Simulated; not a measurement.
# Lattice dynamics of TlCl (model cell, started as zinc blende), part 2 of 3

Wanted: phonon frequencies of TlCl (model cell, started as zinc blende) and what follows from them.

DFT PBEsol, scalar-relativistic, plane waves, PAW.

So far. Step 3 (Relaxing to small forces for the phonons): The forces vanish by symmetry and the pressure is 0.002 GPa, within the tolerances set. The cell now holds 43.40 Å³/atom. The relaxed cell has a = 7.029 Å (conventional setting).

The structure was built from a prototype and need not be the compound's stable phase.

## 4. Zone-centre response

The zone centre comes first: it holds the modes that light can see, as far as symmetry allows. The response to a homogeneous field gives the Born charges and the dielectric tensor, and its change with displacement the Raman tensors.

Contents of input.yaml:

```yaml
crystal:
  lattice:
    - [0.0, 3.5143545405, 3.5143545405]
    - [3.5143545405, 0.0, 3.5143545405]
    - [3.5143545405, 3.5143545405, 0.0]
  atoms:
    - { symbol: Tl, position: [0.0, 0.0, 0.0] }
    - { symbol: Cl, position: [0.25, 0.25, 0.25] }
kpoints:
  mp_grid: { grid: [8, 8, 8] }
hamiltonian:
  xc: pbesol
scf:
  occupations: { method: fixed }
output:
  eigenvalues: true
phonons:
  method: dfpt
  dielectric: true
  rigid_motions: translations
  raman: true
```

Started as:

```bash
> dft run input.yaml --threads 4 --pin off --max-ram 7168MiB --backend cpu --events-out ev --progress --plain --runs-dir out
```

Numbers of over 12 decimals in the logs are rounded to 6 here.

The program printed:

```text
[...]
Crystal: 2 atoms, lattice volume = 86.809 Å³
Basis set: ecut = 420 eV, 1687 PW (Γ), exchange–correlation on 72×72×72 points (8 copies of the dense FFT grid, shifted against one another)
Bands: 14, of which v1, the nominal top of the filled ones, is band 10 counted from 1 (9 counted from 0)
Symmetry: 24 space group operations
k-points: 95 of 512 (irreducible under 4 space group operations, time reversal used)
[...]
SCF iter   1: F=—  HF=-12358.124811 eV  |F-HF|=—  |Δ(HF+E_count)|=         —  Δρ=2.41e-3  dr2=7.55e-3  ethr=1.77e-3  ⟨swp⟩=4.0  Hψ=6097  notcnv=0  defer=102
[...]
SCF iter   8: F=-12358.122028 eV  HF=-12358.122028 eV  |F-HF|=3.64e-12  |Δ(HF+E_count)|=  2.89e-10  Δρ=3.83e-8  dr2=1.71e-12  ethr=1.00e-12  ⟨swp⟩=8.7  Hψ=7998  notcnv=0
SCF 1 converged in 8 iterations: F = -12358.122028 eV  dr2 = 1.71e-12
[...]
DFPT response loops at Γ: preconditioner auto → none (the input reference at scf.mixing.eps_inf says where Resta's filter doesn't serve); β = 0.50; Broyden in place of MSR1
── the response to a field inside a basis, on 8×8×8 k-points: an SCF that follows is theirs, and a resumed run solves both again ──
Bands: 11, of which v1, the nominal top of the filled ones, is band 10 counted from 1 (9 counted from 0)
k-points: 60 of 512 (irreducible under 6 space group operations, time reversal used)
[...]
Eigensolver: Dense (60 Hₖ)
SCF iter   1: F=—  HF=-12358.120667 eV  |F-HF|=—  |Δ(HF+E_count)|=         —  Δρ=5.42e-5  dr2=4.33e-7  ethr=1.00e-1
[...]
SCF iter   5: F=-12358.120668 eV  HF=-12358.120668 eV  |F-HF|=3.09e-11  |Δ(HF+E_count)|=  1.00e-10  Δρ=2.76e-7  dr2=2.94e-11  ethr=4.21e-12
SCF 1 converged in 5 iterations: F = -12358.120668 eV  dr2 = 2.94e-11
[...]
SCF converged after 8 iterations
Free energy (F): -12358.122028 eV
[...]
Internal energy: -12358.122028 eV  (E = F + TS)
E sigma→0 (E₀):  -12358.122028 eV
Fermi energy:    1.297946 eV
[...]
--- Band table (eV; the first three rows and the last of 95) ---
  k-point 0: bands = [... 6 lower, -2.1810, -0.2151, -0.2151, -0.2151, 6.3114, 6.3114, 6.3114, 8.3292]
  k-point 1: bands = [... 6 lower, -2.3507, -0.2444, -0.2444, -0.0538, 5.8809, 6.3755, 6.3755, 9.0457]
  k-point 2: bands = [... 6 lower, -2.6907, -0.3134, -0.3134, 0.2383, 5.4288, 6.5071, 6.5071, 9.8764]
  k-point 94: bands = [... 6 lower, -3.1812, -0.8035, -0.7505, 1.2979, 5.4590, 5.7189, 7.2506, 8.8567]
--- Phonons (Γ-DFPT): 2 representative perturbations + reference, on 95 of 512 k-points (Σ response iterations 6) ---
  k mesh reduced under 4 symmetry operations, with k and −k counted as one. Each operation leaves every solved perturbation unchanged. A smaller set is not considered because the run solves the response to a homogeneous field
  ASR residual: 2.142e-5 → 0.000e0 eV/Å²; symmetrization residual: 1.548e-5 eV/Å²
  ASR residual per site (eV/Å²): 2.14e-5 7.40e-6
  Γ frequencies (cm⁻¹): 0.00 0.00 0.00 107.01 107.01 107.01
  ε∞ (high-frequency dielectric tensor):
        3.079855     0.000000     0.000000
       -0.000000     3.079855     0.000000
        0.000000     0.000000     3.079855
  ε⁰ (static dielectric tensor: ions relaxed, cell fixed):
        6.679746     0.000000     0.000000
        0.000000     6.679746    -0.000000
        0.000000    -0.000000     6.679746
  ε⁰ − ε∞ (ionic part):
        3.599891     0.000000    -0.000000
        0.000000     3.599891    -0.000000
       -0.000000    -0.000000     3.599891
  softest optical mode at Γ: 107.01 cm⁻¹; the repairs (sum rule, projections) moved no ω² at Γ by more than (0.88 cm⁻¹)²
  Born effective charges Z* (e; rows j = field, columns β = displacement):
    site 0:
         1.48218    0.00000    0.00000
         0.00000    1.48218   -0.00000
        -0.00000   -0.00000    1.48218
    site 1:
        -1.48218   -0.00000   -0.00000
        -0.00000   -1.48218    0.00000
         0.00000    0.00000   -1.48218
  Z* charge neutrality: 3.051e-6 e pre-enforcement
  k-mesh period / interband length: 39.8 Å / 1.24 Å = 32.11 at k = (0.1250, 0.3750, -0.3750), direct gap 3.938 eV — 14 or more, which is no proof of convergence
  Raman tensors (in the event stream and the table raman_tensors.tsv): an entry may err by 2.1e-3 Å², one of the second-order susceptibility by 6.4e-3 pm/V (basis, points and sum rule); their sum over the sites missed zero by 1.363e-4 Å² ahead of its enforcement
  optical modes at Γ without the LO–TO term, one row a degenerate level:
      ω (cm⁻¹)  modes    IR ((D/Å)²/amu)  static Raman (Å⁴/amu)  depolarisation
        107.01      3             5.0331               114.7004           0.750
  optical modes at Γ + LO–TO along q̂ = [1.0000, 0.0000, 0.0000]:
      ω (cm⁻¹)  modes    IR ((D/Å)²/amu)  static Raman (Å⁴/amu)  depolarisation
        107.01      2             3.3554                76.4670           0.750
        157.59      1             1.6777                13.0434           0.750
  optical modes at Γ + LO–TO along q̂ = [0.0000, 1.0000, 0.0000]:
      ω (cm⁻¹)  modes    IR ((D/Å)²/amu)  static Raman (Å⁴/amu)  depolarisation
        107.01      2             3.3554                76.4670           0.750
        157.59      1             1.6777                13.0434           0.750
  optical modes at Γ + LO–TO along q̂ = [0.0000, 0.0000, 1.0000]:
      ω (cm⁻¹)  modes    IR ((D/Å)²/amu)  static Raman (Å⁴/amu)  depolarisation
        107.01      2             3.3554                76.4670           0.750
        157.59      1             1.6777                13.0434           0.750
```

It took 8.3 min on 4 threads of Arm Neoverse N1, shared host; peak memory 0.9 GiB; 9.5 min of CPU time.

The column dr2 measures how far the density is from self-consistency, as an energy; F and HF (Harris–Foulkes) agree once it is small.

This step gave:

```
sum-rule residual before enforcement                    : 2.14e-5 eV/Å²
miss of the charge sum rule                             : 3.05e-6 e
point group                                             : -43m
highest optical mode at the zone centre (no LO-TO term) : 107.0 cm⁻¹
lowest optical zone-centre mode                         : 107.0 cm⁻¹
mean high-frequency dielectric constant                 : 3.080
largest Born charge (third of the trace)                : 1.482 e
mean static dielectric constant                         : 6.680
top of the zone-centre spectrum with the field          : 157.6 cm⁻¹
```

Without the LO-TO term. Patterns of degenerate modes are one choice out of their space. The modes at Γ (shares of kinetic energy by element, %):

```csv
mode,frequency (cm⁻¹),symmetry,Tl %,Cl %
1,0.0,acoustic,85,15
2,0.0,acoustic,85,15
3,0.0,acoustic,85,15
4,107.0,T2,15,85
5,107.0,T2,15,85
6,107.0,T2,15,85
```

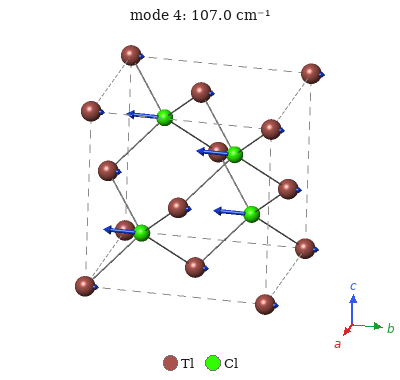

Displacement patterns of mode 4 at Γ; arrows are exaggerated. Bonds to atoms that aren't drawn are left out. Some periodic images of atoms are drawn too.

Optical modes at the zone centre, without and with the macroscopic field of the longitudinal modes; each column is sorted by frequency, so a row need not hold one and the same mode. Modes with and without the field, by row:

```csv
rank among optical modes,no field (cm⁻¹),"q along (1, 0, 0) (cm⁻¹)"
1,107,107
2,107,107
3,107,157.6
```

Born charge (rows field, columns displacement) (e), principal values of the symmetric part by kind of site:

```csv
atom,atoms with these values,low,middle,high,mean
Tl1,1,1.48,1.48,1.48,1.48
Cl2,1,-1.48,-1.48,-1.48,-1.48
```

In full for Tl1:

```
1.48 0.00 0.00
0.00 1.48 0.00
0.00 0.00 1.48
```

High-frequency dielectric tensor:

```
3.08 0.00 0.00
0.00 3.08 0.00
0.00 0.00 3.08
```

Static dielectric tensor (ions relaxed, fixed cell):

```
6.68 0.00 0.00
0.00 6.68 0.00
0.00 0.00 6.68
```

Transverse modes. Infrared lines, with heights relative to the strongest:

```csv
position (cm⁻¹),label,relative intensity
107,T2,100
```

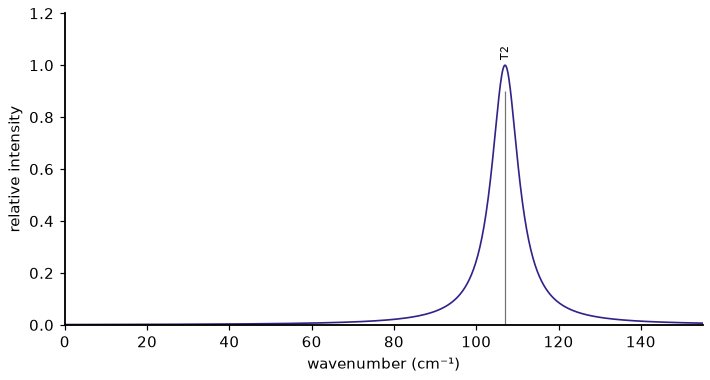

The infrared spectrum, broadened with Lorentzians of width 8 cm⁻¹; bars mark the lines.

Activity x (w_L - w)^4 (n + 1)/w, 532 nm, 300 K; modes without the macroscopic field alone. Lines of the Raman spectrum (strongest = 100):

```csv
position (cm⁻¹),label,relative intensity
107,T2,100
```

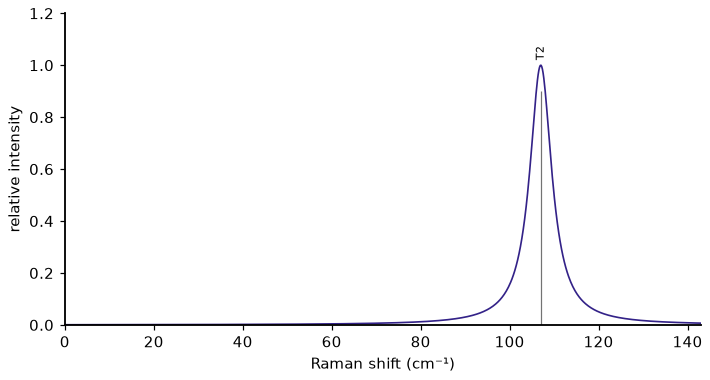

The Raman spectrum, broadened with Lorentzians of width 6 cm⁻¹; bars mark the lines.

Static second-order susceptibility (pm/V), twice the coefficient d of second-harmonic generation. Second order susceptibility, by row:

```csv
field along,xx,yy,zz,yz,xz,xy
x,0,0,0,22.26,0,0
y,0,0,0,0,22.26,0
z,0,0,0,0,0,22.26
```

Before it was imposed, the acoustic sum rule was missed by 2.1e-5 eV/Å² and the charge sum rule by 3.1e-6 e. Small misses are needed for a sound result but don't prove that mesh and cutoff are converged. The lowest optical mode is real, 107 cm⁻¹.

## 5. Response at finite wavevector

Stability and thermal properties need the whole zone. Linear response on a 2×2×2 q mesh gives force constants as far as a supercell of that size would, and the tensors from the zone-centre run are typed in so that the long-range dipole term is interpolated apart.

input.yaml, the sections that differ from step 4:

```yaml
phonons:
  method: dfpt
  qmesh: [2, 2, 2]
  temperatures: { t_max: 1000, t_step: 50 }
  qpath:
    path:
      - [[0.0, 0.0, 0.0], [-0.5, -0.5, 0.0], [-0.375, -0.375, 0.25]]
      - [[-0.375, 0.0, 0.375], [0.0, 0.0, 0.0], [0.0, 0.0, 0.5], [-0.5, -0.25, 0.25], [-0.5, -0.5, 0.0]]
    npoints: 10
  non_analytic_term:
    high_frequency_dielectric_tensor: [[3.0799, 0.0, 0.0], [0.0, 3.0799, 0.0], [0.0, 0.0, 3.0799]]
    born_effective_charges:
      - { species: Tl, tensor: [[1.4822, 0.0, 0.0], [0.0, 1.4822, 0.0], [0.0, 0.0, 1.4822]] }
      - { species: Cl, tensor: [[-1.4822, 0.0, 0.0], [0.0, -1.4822, 0.0], [0.0, 0.0, -1.4822]] }
    source: "zone-centre run at this cell"
# crystal, kpoints, hamiltonian, scf, output: as in step 4
```

The program printed:

```text
Warning: phonons: the dynamical matrix that this run interpolates holds no multipole term above the dipole-dipole one, and a site of this crystal is no centre of inversion, so its interpolated transverse optical and acoustic branches and sound speeds can stay off near Gamma, and the density of states and the thermodynamics with them. What a run solves at a wave vector of phonons.qpoints, Gamma apart, where the deck admits one, is free of this, and under fd what a larger phonons.supercell samples
[...]
Crystal: 2 atoms, lattice volume = 86.809 Å³
Basis set: ecut = 420 eV, 1687 PW (Γ), exchange–correlation on 72×72×72 points (8 copies of the dense FFT grid, shifted against one another)
Bands: 14, of which v1, the nominal top of the filled ones, is band 10 counted from 1 (9 counted from 0)
Symmetry: 24 space group operations
k-points: 29 of 512 (time reversal used)
[...]
SCF iter   1: F=—  HF=-12358.124778 eV  |F-HF|=—  |Δ(HF+E_count)|=         —  Δρ=2.41e-3  dr2=7.63e-3  ethr=1.77e-3  ⟨swp⟩=4.1  Hψ=1853  notcnv=0  defer=33
[...]
SCF iter   8: F=-12358.122028 eV  HF=-12358.122028 eV  |F-HF|=3.64e-12  |Δ(HF+E_count)|=  2.89e-10  Δρ=3.61e-8  dr2=1.49e-12  ethr=1.00e-12  ⟨swp⟩=9.0  Hψ=2463  notcnv=0
SCF 1 converged in 8 iterations: F = -12358.122028 eV  dr2 = 1.49e-12
[...]
NSCF: frozen V_eff on 29 k-points
[...]
DFPT response loops at q = (0, 0, 0) (fractional): preconditioner auto → none (the input reference at scf.mixing.eps_inf says where Resta's filter doesn't serve); β = 0.50; Broyden in place of MSR1
[...]
SCF converged after 8 iterations
Free energy (F): -12358.122028 eV
[...]
Internal energy: -12358.122028 eV  (E = F + TS)
E sigma→0 (E₀):  -12358.122028 eV
Fermi energy:    1.297946 eV
[...]
--- Band table (eV; the first three rows and the last of 29) ---
  k-point 0: bands = [... 6 lower, -2.1810, -0.2151, -0.2151, -0.2151, 6.3114, 6.3114, 6.3114, 8.3292]
  k-point 1: bands = [... 6 lower, -2.3507, -0.2444, -0.2444, -0.0538, 5.8809, 6.3755, 6.3755, 9.0457]
  k-point 2: bands = [... 6 lower, -2.6907, -0.3134, -0.3134, 0.2383, 5.4288, 6.5071, 6.5071, 9.8764]
  k-point 28: bands = [... 6 lower, -3.1812, -0.8035, -0.7505, 1.2979, 5.4590, 5.7189, 7.2506, 8.8567]
--- Phonons (Γ-DFPT): 2 representative perturbations + reference (Σ response iterations 6) ---
  ASR residual: 1.752e-5 → 0.000e0 eV/Å²; symmetrization residual: 1.552e-5 eV/Å²
  ASR residual per site (eV/Å²): 1.75e-5 6.52e-6
  Γ frequencies (cm⁻¹): 0.00 0.00 0.00 107.01 107.01 107.01
--- Phonons (arbitrary-q DFPT): 3 irreducible q on the 2×2×2 mesh ---
  q = [0.0000, 0.0000, 0.0000] (star 1, of the zone-centre solve; hermiticity 2.44e-5, symmetrization 1.88e-11): 0.00 0.00 0.00 107.01 107.01 107.01
  q = [0.0000, 0.0000, -0.5000] (star 4, 2 solved perturbations on 150 of 512 k-point pairs; hermiticity 5.01e-6, symmetrization 1.93e-12): 6.87 6.87 59.98 95.89 95.89 129.60
  q = [0.0000, -0.5000, -0.5000] (star 3, 4 solved perturbations in 308 linear systems a pass and spin channel, the states on 95 of 512 k-point pairs; hermiticity 9.84e-7, symmetrization 1.02e-12): -5.81 -5.81 62.73 76.87 76.87 142.40
  sum rule: each row above includes the acoustic sum rule's correction from the zone centre's row sums; it moved no ω² by more than (0.22 cm⁻¹)²
  mesh force constants: q→R imaginary residual 1.22e-17; ASR residual 1.752e-5 → 0.000e0 eV/Å²; symmetrization residual 6.661e-16 eV/Å²
  interpolated dispersion: 63 rows × 6 modes
  density of states and harmonic sums: on the 16×16×16 q-mesh, interpolated from the force constants of a 2×2×2 supercell (with the dipole–dipole term of supplied tensors)
  largest difference from the sums on the solved wave vectors: F 2.99e-1 eV, S 3.94e-4 and C_V 9.45e-5 eV/K
  zero-point energy: 0.025189 eV/cell   skipped modes (ω ≤ 0): 16, of them read as no rigid motion or as one in doubt: 13 (2.783e-2 modes/cell left out, lowest -5.81 cm⁻¹)   left out of the sums: 4.76e-3 of the cell's modes: C_V's classical limit lies that fraction below 3 k_B per atom; for a crystal, a wire or a layer, F and S can be off by more, and a phonons.interpolated_qmesh denser along its periods is the remedy for the sampling
```

It took 67 s on 4 threads; peak memory 0.74 GiB.

This step gave:

| Quantity | Value |
| --- | --- |
| sum-rule residual before enforcement | 1.75e-5 eV/Å² |
| lowest frequency on the path | -5.813 cm⁻¹ |
| highest frequency on the path or at a solved wavevector | 157.6 cm⁻¹ |
| lowest mode on the q mesh (acoustic modes at Γ apart) | -5.81 cm⁻¹ |

Frequencies (cm⁻¹) solved at each irreducible wavevector; negative means imaginary. Frequencies by wavevector, by row:

```csv
q in reciprocal lattice units,star,mode 1,mode 2,mode 3,mode 4,mode 5,mode 6
0 0 0,1,0,0,0,107,107,107
0 0 -0.5,4,6.9,6.9,60,95.9,95.9,129.6
0 -0.5 -0.5,3,-5.8,-5.8,62.7,76.9,76.9,142.4
```

Interpolated from a 2×2×2 q mesh, with the LO-TO term (at Γ the limit along the path; where Γ stands inside the path, tables give the limit on arrival). The phonon branches at the labelled points (cm⁻¹):

```csv
point,branch 1,branch 2,branch 3,branch 4,branch 5,branch 6
Γ,0,0,0,107,107,158
X,-6,-6,63,77,77,142
U,7,38,55,83,93,126
jump to K,7,38,55,83,93,126
Γ,0,0,0,107,107,158
L,7,7,60,96,96,130
W,23,34,54,83,109,113
X,-6,-6,63,77,77,142
```

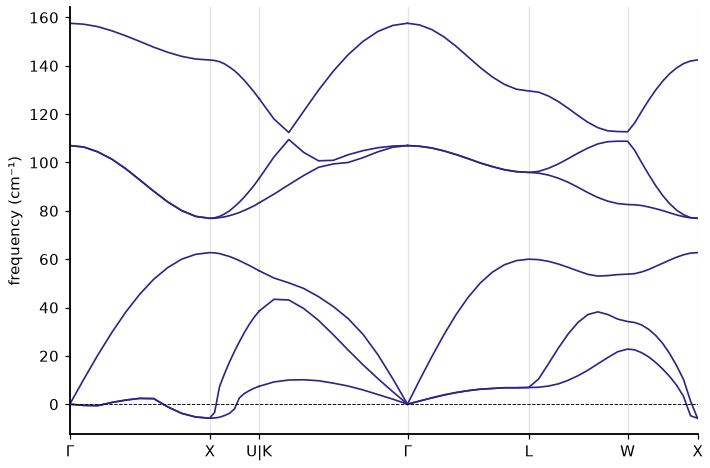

Phonon branches along the path.

The phonon density of states has structure finer than the step of the table below, so its rows give means over 10 cm⁻¹, whole bins alone (the curve runs from -5 to 157 cm⁻¹). Peaks (cm⁻¹: height): 9.0: 0.128, 37.0: 0.0516, 53.0: 0.120, 99.0: 0.141, 129.0: 0.0374.

Tetrahedra on a 16×16×16 mesh, mean over bins of 2 cm-1. Interpolated from a 2×2×2 q mesh. Table of phonon density of states by wavenumber; means over each step:

```csv
wavenumber (cm⁻¹),phonon density of states (1/cm⁻¹/cell)
0,0.0161
10,0.0912
20,0.0368
30,0.0388
40,0.0330
50,0.0574
60,0.0266
70,0
80,0.0277
90,0.0685
100,0.0945
110,0.0112
120,0.0269
130,0.0338
140,0.0258
150,0.0109
```

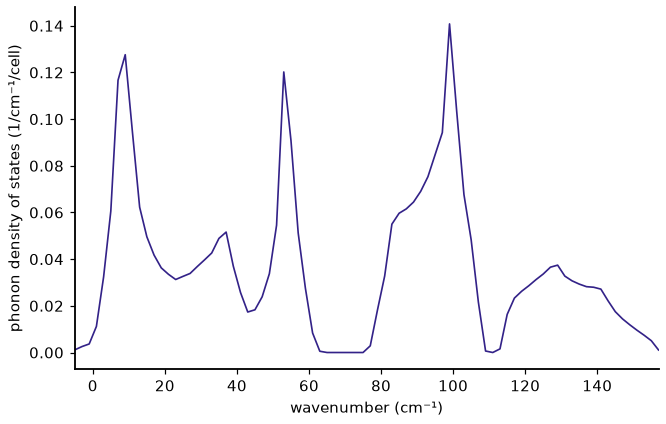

Phonon density of states, plotted against wavenumber.

(Part 2 of 3 ends here.)

[Logs are printed without paths, hosts, clocks, repeated set-up lines and the standing remarks that a program may print on its own settings, such as how far it seeks lower states.]

[Hosts, paths, dates, database ids (printed as entryN), source tags and the programs' standing remarks are cut or masked in the printed files.]
